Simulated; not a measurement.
## PbO: band-structure calculation

PbO (slab, 2 atoms in the cell), computed with DFT, LDA, plane waves, PAW, no spin polarisation.

The geometry comes from this level: r2SCAN. Figures and captions count atoms from 1; the log counts them from 0 in places.

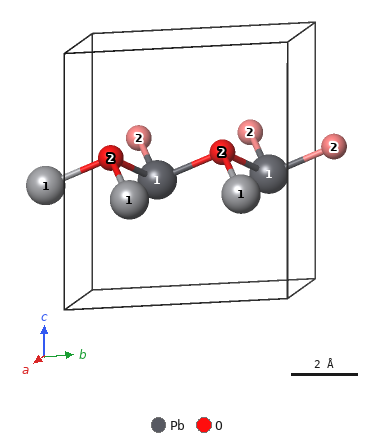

*The input geometry (ball-and-stick view of the 1 × 2 repeat of the cell, with the vacuum cut short, seen slightly off an axis; neighbours outside the cell are drawn fainter; atoms are numbered from 1 in the order of the input). An atom can appear more than once, as a periodic image.*

Near neighbours in the periodic cell (some may lie outside the picture): Pb has 3 O at 2.25 Å; O has 3 Pb at 2.25 Å.

Summary:

- outcome: converged
- electrons treated: 20
- free energy: −12156.3673 eV
- Fermi energy: −6.254 eV
- gap on the k-point mesh: 1.82 eV
- largest force (length of the vector): 0.246 eV/Å
- hardware: 4 threads of Arm Neoverse V2, 24 GiB of memory available, shared host
- wall time: 3.1 s (CPU time 11 s)
- peak memory: 0.46 GiB

Remarks:

Spin–orbit coupling is left out, which matters for Pb.

Input:
```yaml
crystal:
  lattice:
    - [3.5403834935, 0.0, 0.0]
    - [-1.7701917468, 3.0660620445, 0.0]
    - [0.0, 0.0, 25.6378865361]
  atoms:
    - { symbol: Pb, position: [0.3333333333, 0.6666666667, 0.3014611269] }
    - { symbol: O, position: [0.6666666667, 0.3333333333, 0.3382171857] }
  periodic: [true, true, false]
kpoints:
  mp_grid: { grid: [12, 12, 1] }
  band_path:
    path:
      - [0.0, 0.0, 0.0]
      - [0.5, 0.0, 0.0]
      - [0.3333333333, 0.3333333333, 0.0]
      - [0.197917, 0.197917, 0.0]
    npoints: 1
hamiltonian:
  xc: lda
scf:
  occupations: { method: fixed }
  n_extra_bands: 4
output:
  forces: true
  stress: true
  eigenvalues: true
```

Launch command:
```bash
dft run input.yaml --threads 4 --pin off --max-ram 5529MiB --backend cpu --events-out ev --progress --plain --runs-dir out
```

What the program printed:
```
scf.n_extra_bands = 4 over 10 filled bands (N_el = 20.0): the run solves 14 bands
Engine: dft, aarch64-unknown-linux-gnu
Pseudopotentials: kind: paw
Pseudopotential: Pb, paw, valence charge 14, recommended cutoff 420 eV (normal), Pb.paw
Pseudopotential: O, paw, valence charge 6, recommended cutoff 420 eV (normal), O.paw
Functional definition: SPW92
  exchange = slater_x
  correlation = pw_c
Crystal: 2 atoms, lattice volume = 278.300 Å³
Basis set: ecut = 420 eV, 5395 PW (Γ)
Bands: 14, of which v1, the nominal top of the filled ones, is band 10 counted from 1 (9 counted from 0)
Symmetry: 6 space group operations
Space group: P3m1 (ITA 156), of the structure as read, at distance tolerance 6.5e-5 Å
k-points: 19 of 144 (time reversal used)
Non-local potential: Pb, projectors of the file, l = 0: 2, l = 1: 2, l = 2: 2, l = 3: 2
Non-local potential: O, projectors of the file, l = 0: 2, l = 1: 2, l = 2: 1
PAW form: soft (Blöchl's): semilocal exchange-correlation on the pseudo side does not see the compensation charge
PAW frozen core: Pb, regenerated for the run's functional, and the local potential with it (the file was generated under x = pbe(κ = 0.804, μ = 0.2195149727645171), c = pbe(β = 0.06672455060314922))
PAW frozen core: O, regenerated for the run's functional, and the local potential with it (the file was generated under x = pbe(κ = 0.804, μ = 0.2195149727645171), c = pbe(β = 0.06672455060314922))
PAW one-centre angular grid: Pb, 590 points (default); XC on 64 Gauss nodes
PAW one-centre angular grid: O, 110 points (default); XC on 64 Gauss nodes
Initial density: superposition of atomic densities (neutral atoms: chi_scale 0, normalization atom), corrected by the library's trained network
Initial wavefunctions: pseudopotential atomic-orbital guess
Functional: x = slater, c = lda
SCF iter   1: F=—  HF=-12156.377614 eV  |F-HF|=—  |Δ(HF+E_count)|=         —  Δρ=4.62e-3  dr2=5.23e-2  ethr=1.77e-3  ⟨swp⟩=6.9  Hψ=1784  notcnv=0  defer=37
preconditioner: auto → none  [insulator: Δε(μ)=1.740 eV  Ē_g=15.884 eV  n_scr=14 (ndim 8)  ℏωp=10.0 eV  f_vac=0.804  ε∞_Penn≈1.4]
SCF iter   2: F=—  HF=-12156.375992 eV  |F-HF|=—  |Δ(HF+E_count)|=   1.62e-3  Δρ=4.34e-3  dr2=5.56e-2  ethr=2.61e-4  ⟨swp⟩=3.1  Hψ=736  notcnv=0  defer=38
SCF iter   3: F=—  HF=-12156.369539 eV  |F-HF|=—  |Δ(HF+E_count)|=   6.45e-3  Δρ=1.92e-3  dr2=1.99e-2  ethr=2.61e-4  ⟨swp⟩=3.5  Hψ=490  notcnv=0  defer=38
SCF iter   4: F=—  HF=-12156.367003 eV  |F-HF|=—  |Δ(HF+E_count)|=   2.54e-3  Δρ=6.89e-4  dr2=9.98e-4  ethr=9.95e-5  ⟨swp⟩=2.7  Hψ=474  notcnv=0  defer=38
SCF iter   5: F=—  HF=-12156.367257 eV  |F-HF|=—  |Δ(HF+E_count)|=   2.54e-4  Δρ=1.59e-4  dr2=5.56e-5  ethr=4.99e-6  ⟨swp⟩=3.4  Hψ=573  notcnv=0  defer=38
SCF iter   6: F=—  HF=-12156.367322 eV  |F-HF|=—  |Δ(HF+E_count)|=   6.48e-5  Δρ=3.99e-5  dr2=3.81e-6  ethr=2.78e-7  ⟨swp⟩=3.2  Hψ=572  notcnv=0  defer=38
SCF iter   7: F=—  HF=-12156.367333 eV  |F-HF|=—  |Δ(HF+E_count)|=   1.15e-5  Δρ=9.16e-6  dr2=3.28e-7  ethr=1.90e-8  ⟨swp⟩=2.5  Hψ=423  notcnv=0  defer=38
SCF iter   8: F=-12156.367333 eV  HF=-12156.367333 eV  |F-HF|=2.19e-8  |Δ(HF+E_count)|=   2.62e-7  Δρ=3.04e-6  dr2=2.84e-8  ethr=5.00e-10  ⟨swp⟩=19.9  Hψ=2556  notcnv=0
SCF 1 converged in 8 iterations: F = -12156.367333 eV  dr2 = 2.84e-8
  greatest PAW one-centre occupation: 0.981 electrons in one spin orbital (limit 2), on the Pb atom at site 0 (counted from 0), in its partial waves of l = 2
NSCF: frozen V_eff on 4 k-points
SCF converged after 8 iterations
Free energy (F): -12156.367333 eV
Harris-Foulkes:  -12156.367333 eV  (|F-HF|=2.19e-8)
Internal energy: -12156.367333 eV  (E = F + TS)
E sigma→0 (E₀):  -12156.367333 eV
Fermi energy:    -6.254229 eV
--- Per-component energies (eV) ---
  E_band       = -333.124397
  E_kinetic    = 461.865038
  E_local      = -20198.031552  (includes V_loc(G=0)·N_el)
  E_nonlocal   = 404.781228
  E_hartree    = 9798.602462
  E_xc         = -290.341107
  E_vxc        = -225.101555  (∫ρ·V_xc dr)
  E_paw        = -10249.920303  (= ΣΔE_a)
  E_vpaw       = -373.846449  (= ΣTr[D̂ρ^β])
  E_aug_tail   = 0.002442  (compensation charges beyond the density's cutoff)
  E_ewald      = 7916.655249
  E_core_change = 0.019208  (= ΣΔE_core)
  E_smearing   = -0.000000  (= −TS)
  E_closure    = -0.000000  (closes the sum)
  Σ components = -12156.367333   (vs F -12156.367333, Δ=0.00e0)
--- Forces (eV/Å), atoms counted from 1 ---
  atom   1  Pb    -0.00000000     0.00000000     0.24542546
  atom   2  O      0.00000000     0.00000000    -0.24601981
  max |Σ_I F_I| component: 5.94e-4 eV/Å
--- 2D stress c σ (N/m, compression-positive) ---
       -1.206233      -0.000000      -0.000000
       -0.000000      -1.206233       0.000000
        0.000000       0.000000       0.000000
  P = ½ c Tr σ = -1.2062 N/m
--- Band table (eV; the first three rows and the last of 19) ---
  k-point 0: bands = ["-23.2469", "-21.7218", "-21.7218", "-21.4964", "-21.4964", "-21.3796", "-12.8547", "-7.5562", "-7.5562", "-6.7233", "-4.4308", "-1.3755 (-1.4175°)", "-0.5053", "0.7724"]
  k-point 1: bands = ["-23.2555", "-21.7120", "-21.7051", "-21.5181", "-21.4978", "-21.3105", "-12.8403", "-7.8308", "-7.6145", "-6.5830", "-4.2033", "-1.2639 (-1.3058°)", "-0.3999", "0.7992"]
  k-point 2: bands = ["-23.2836", "-21.6792", "-21.6611", "-21.5455", "-21.4996", "-21.1477", "-12.8248", "-8.2965", "-7.7734", "-6.4053", "-3.6411", "-0.9551 (-0.9893°)", "-0.3136", "0.0376"]
  k-point 18: bands = ["-23.4289", "-21.6362", "-21.5431", "-21.5192", "-21.4898", "-20.1162", "-13.1993", "-9.7706", "-7.8960", "-6.3289", "-2.5523", "-1.5799", "-0.4133", "2.6560"]
  ° read free of the cell's end (the report's vacuum.weakly_bound_levels)
```

File bands.tsv:
```
# k_distance	band_0	band_1	band_2	band_3	band_4	band_5	band_6	band_7	band_8	band_9	band_10	band_11	band_12	band_13
# fermi_ev = -6.254229
# lock_threshold_ev = 1e-6
# [0, 0, 0] at k_distance = 0.000000
# [0.5, 0, 0] at k_distance = 1.024634
# [0.3333333333, 0.3333333333, 0] at k_distance = 1.616207
# [0.197917, 0.197917, 0] at k_distance = 2.096859
# levels_relative_to = fermi_ev
# free_energy_ev = -12156.367333
# largest_residual_norms_ev = 1.198e-3 5.335e-4 5.809e-4 5.965e-4 5.839e-4 1.692e-3 1.046e-3 2.344e-3 1.412e-3 1.245e-3 2.553e-3 2.126e-3 2.101e-3 3.623e-3
0.000000	-16.992682	-15.467537	-15.467537	-15.242160	-15.242160	-15.125417	-6.600460	-1.301949	-1.301949	-0.469042	1.823392	4.878750	5.748967	7.026631
1.024634	-17.181208	-15.415156	-15.320571	-15.207742	-15.150736	-14.104218	-7.052005	-2.360484	-2.160621	-0.180840	2.493169	5.381183	7.726673	7.808069
1.616207	-17.174668	-15.382013	-15.288867	-15.264986	-15.235570	-13.861991	-6.945027	-3.516419	-1.641802	-0.074694	3.701919	4.674324	5.840975	8.910260
2.096859	-17.124195	-15.373164	-15.345192	-15.299304	-15.195493	-14.337103	-6.748650	-2.543248	-2.170745	0.010162	3.866850	4.514051	6.207068	6.848611
```

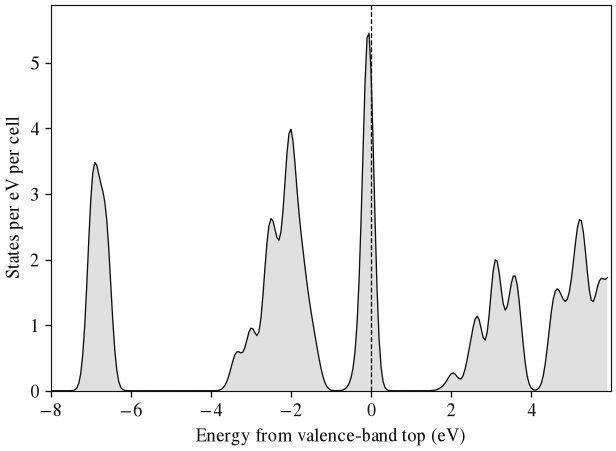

*Density of states (the curve is built from the levels of the k mesh with Gaussians 0.3 eV wide, which also blur the band edges), with energies from the valence-band top.*

There is a gap of 1.82 eV on the k-point mesh. Small ripples come from the finite k-point mesh.

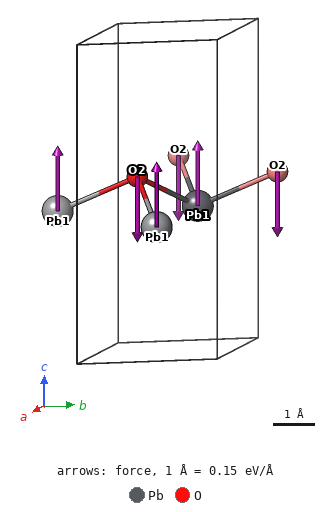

*Forces on the atoms as pink arrows (ball-and-stick view of the cell of the calculation, with the vacuum cut short, seen slightly off an axis; neighbours outside the cell are drawn fainter; atoms are numbered from 1 in the order of the input).*

The largest act on O2 (0.25 eV/Å); Pb1 (0.25 eV/Å). The geometry is not a stationary point of this energy.
